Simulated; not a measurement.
## Electronic structure of CH$_{3}$BOS (SMILES OB1CS1) in real space

```xyz
7

O    -1.3679    0.8251   -1.0073
B    -0.5394   -0.0381   -0.3705
C    -0.1359   -1.5169   -0.2446
S     0.7580   -0.1966    0.8467
H    -1.2405    1.7477   -0.7175
H     0.5362   -2.0057   -0.9740
H    -0.7321   -2.2366    0.3463
```

The calculation used RKS revPBE/def2-SVP.

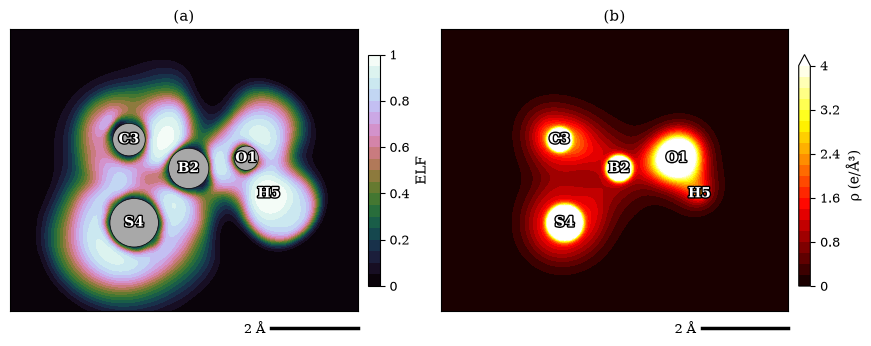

Figure 1. (a) ELF; (b) total electron density on the plane of atoms C3, B2 and S4. Grey discs cover the atomic cores in the ELF map.

Q: What do the fields say about this system?

A:
- The plane passes through O, B, C, S and H nuclei.
- B–O (1.36 Å): ρ is about 2.1 e/Å³ halfway; the ELF peaks at about 0.90 between the atoms, as expected for a polar covalent bond.
- C–B (1.54 Å): ρ is about 1.4 e/Å³ halfway; the ELF peaks at about 0.95 between the atoms; a covalent bond.
- B–S (1.79 Å): the density is about 1.1 e/Å³ at the midpoint, with its minimum of 0.99 e/Å³ about 0.6 Å from B; the ELF peaks at about 0.80 between the atoms, as expected for a covalent bond.
- C–S (1.93 Å): ρ is about 0.93 e/Å³ halfway; the ELF peaks at about 0.75 between the atoms, as expected for localised, covalent bonding.
- O–H (0.98 Å): the density is about 3.6 e/Å³ at the midpoint; the ELF climbs to about 1 towards the hydrogen, as it does in any bond to H: an ordinary covalent bond to hydrogen.
- The ELF also peaks beside S4 and O1, away from the bonds: lone-pair regions.

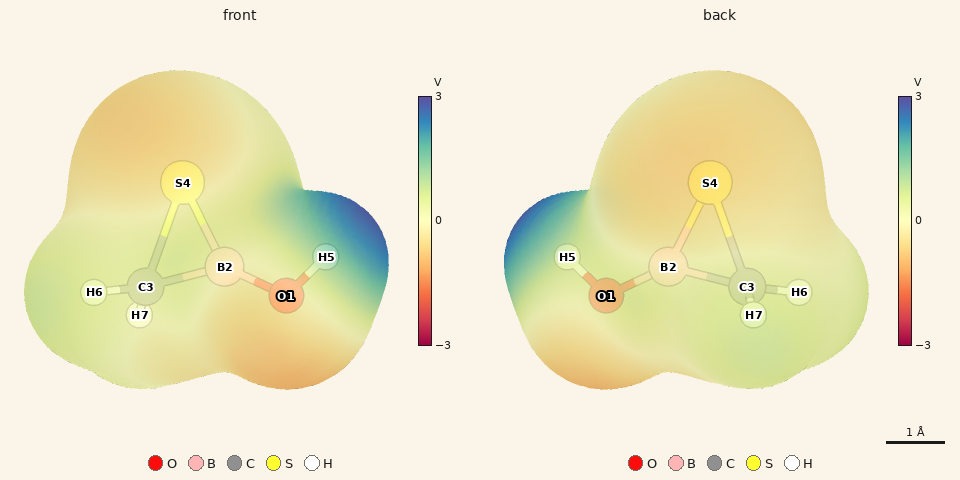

Figure 2. The molecular electrostatic potential painted on the density surface at 0.002 e/bohr³, seen from the front and from behind; the colour scale runs from red (negative) to blue (positive).

Q: Which sites attract a positive test charge, and which a negative one?

A: A positive charge is drawn to the negative regions and a negative charge to the positive ones. The most negative region (about −1.0 V, or −23 kcal/mol for a unit charge) lies over O1, the most positive (about +2.8 V, or +65 kcal/mol for a unit charge) over H5. O1 is a likely acceptor of a hydrogen bond.

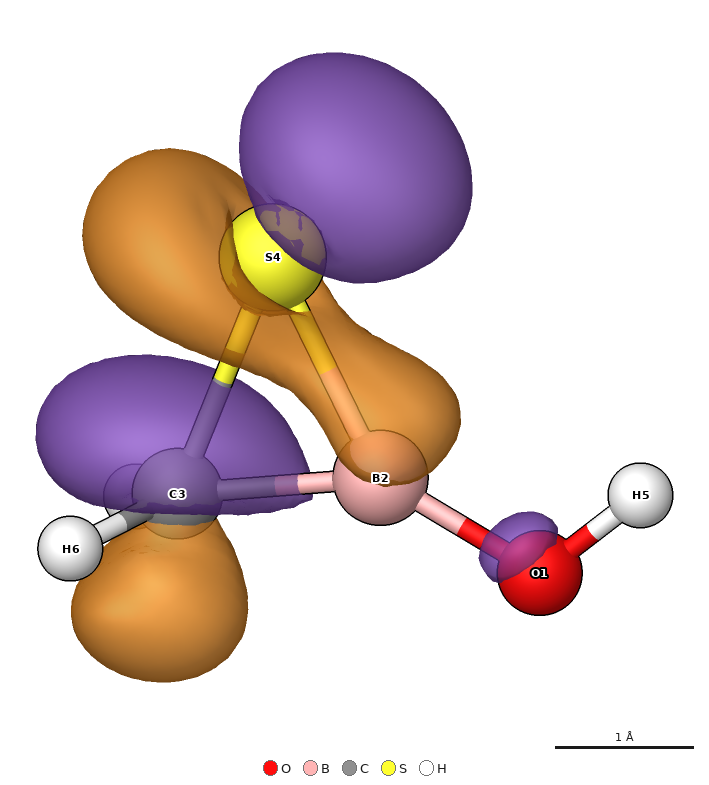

Figure 3. The LUMO at ±0.15 Å⁻³ᐟ² (orange and purple are the two phases), seen at a tilt.

Q: Where does this orbital lie, and at what energy?

A: Its weight (Hirshfeld) is mainly on S4 (about 50 %), C3 (about 30 %) and B2 (about 10 %). Its energy is −0.62 eV.

The revPBE/def2-SVP relaxation behind this (7 atoms in its input) took 17 s on one thread (processor not recorded). Launch command: `dft run input.yaml --threads 1 --pin off --max-ram 2048MiB --backend cpu --events-out ev --progress --plain --runs-dir out`. The program was a development build.
